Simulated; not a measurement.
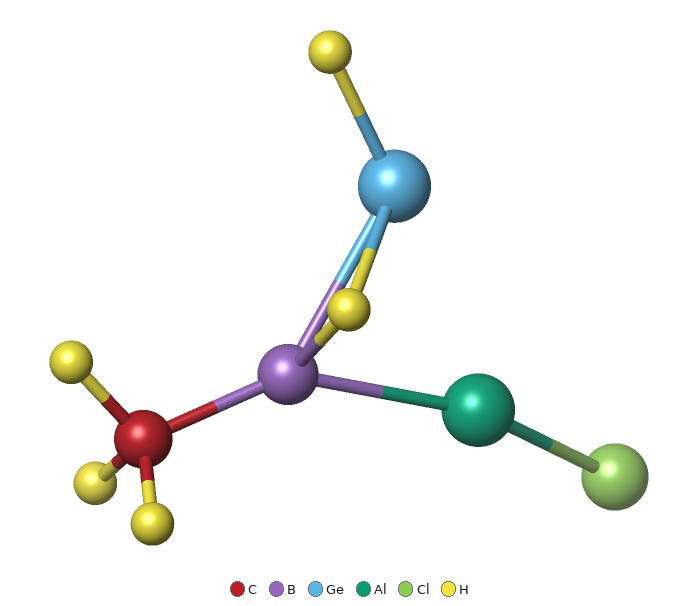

Starting geometry of the run.

The calculation was set up as follows.

```yaml
crystal:
  periodic: [false, false, false]
  atoms:
    - {symbol: C, position_ang: [-1.002411, -1.303559, 0.166144]}
    - {symbol: B, position_ang: [-0.069696, -0.070963, -0.079319]}
    - {symbol: Ge, position_ang: [1.492573, 1.031106, 0.758175]}
    - {symbol: Al, position_ang: [0.206865, 1.646874, -1.188380]}
    - {symbol: Cl, position_ang: [-0.336099, 3.470517, -2.069047]}
    - {symbol: H, position_ang: [-0.693240, -1.891967, 1.035300]}
    - {symbol: H, position_ang: [-2.030558, -0.971287, 0.336643]}
    - {symbol: H, position_ang: [-1.027658, -1.974379, -0.698458]}
    - {symbol: H, position_ang: [2.305360, 0.423713, 1.952264]}
    - {symbol: H, position_ang: [1.238163, -0.411156, -0.210522]}
basis:
  gaussian: {orbitals: def2-SVP}
hamiltonian: {xc: {name: r2SCAN}, dispersion: d3bjatm}
md: {timestep: 1 fs, n_steps: 20, ensemble: nvt_nose_hoover, temperature: 1500, initial_velocities: maxwell_boltzmann, seed: 320}
```

It was started with:

```sh
dft run in.yaml --threads 4 --pin off --events-out ev --progress --plain --max-ram 10444MiB
```

Result (its end):

```
mean field -77415.11710416 eV, -2844.9530797270 hartree, gradient 8.5e-6 eV, S^2 0.000000; 1 other end points of the search recorded, 0 dependent functions left out
the calculation of the forces begins
reference -77415.11711580 eV, -2844.9530801547 hartree; 39, 39 occupied and 82, 82 virtual orbitals, 1341 factors
md step    20: t =    20.00 fs  T =   682.8 K  F+E_penalty+E_count = -77415.18838475 eV  E_kin = 0.706066 eV  conserved = -77414.49390239 eV  (32 SCF iters, 3 dispersion substeps)
Total energy: -77415.18839639 eV, -2844.9556996679 hartree
Atom 0 at    -0.906475    -1.237006     0.164267 Å, force    -2.036040    -2.943642    -0.704434 eV/Å
Atom 1 at    -0.102599    -0.046446    -0.062970 Å, force     3.272805     3.201062    -0.500007 eV/Å
Atom 2 at     1.515946     0.967838     0.778024 Å, force    -1.375582     1.244695    -0.633068 eV/Å
Atom 3 at     0.139466     1.724222    -1.126197 Å, force     0.777382    -0.236613     0.541236 eV/Å
Atom 4 at    -0.348733     3.475434    -2.152298 Å, force    -0.173461     0.329767    -0.299160 eV/Å
Atom 5 at    -0.285667    -1.873519     0.834153 Å, force    -0.699428    -0.284291    -0.236130 eV/Å
Atom 6 at    -1.926493    -1.055572     0.581524 Å, force     0.582216    -0.140308     0.005703 eV/Å
Atom 7 at    -1.062445    -1.709899    -0.867699 Å, force     0.082281    -0.026337     1.327686 eV/Å
Atom 8 at     1.650342     1.085876     2.300917 Å, force     0.528661    -0.395950     0.784424 eV/Å
Atom 9 at     1.190373    -0.012540    -0.753453 Å, force    -0.958834    -0.748385    -0.286249 eV/Å
Dipole moment:    -0.084305    -0.339730     0.101686 e Å
```

The run converged.

Run time: the run behind this (10 atoms in its input) needed 1.8 min on 4 threads of Arm Neoverse N1. The host was shared, and the program was a development build.
